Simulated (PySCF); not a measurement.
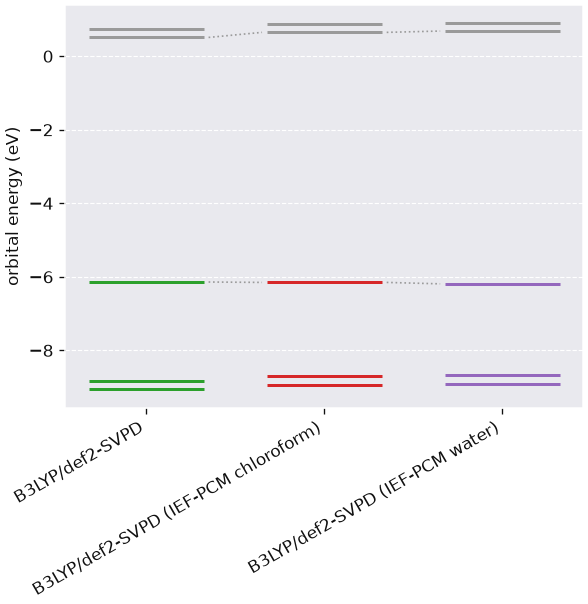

Frontier orbital energies of C₅H₁₃N (n-butylmethylamine), SMILES CCCCNC at one geometry, PySCF, at a PBE0-D3(BJ)/def2-SVP geometry (no frequency check). Empty levels are grey, levels within 0.1 eV stand side by side; all columns show the same few orbitals around the gap. Dotted lines join the HOMOs and the LUMOs.

Q: How do the frontier levels move from column to column?

A: The separation grows from 6.65 eV (B3LYP/def2-SVPD) to 6.87 eV (B3LYP/def2-SVPD (IEF-PCM water)).

| level | HOMO (eV) | LUMO (eV) | separation (eV) |
| --- | --- | --- | --- |
| B3LYP/def2-SVPD | −6.14 | 0.51 | 6.65 |
| B3LYP/def2-SVPD (IEF-PCM chloroform) | −6.15 | 0.65 | 6.80 |
| B3LYP/def2-SVPD (IEF-PCM water) | −6.19 | 0.68 | 6.87 |

Caveats, for all or some of the runs: empty levels above zero depend strongly on the basis; one conformer of a flexible molecule.

Time and hardware: 3 timed runs behind this (TDDFT B3LYP/def2-SVPD; inputs of 19 atoms) took 15 to 21 s of wall time each, on one thread of AMD EPYC 9R45. The hosts were shared, so the times are rough.
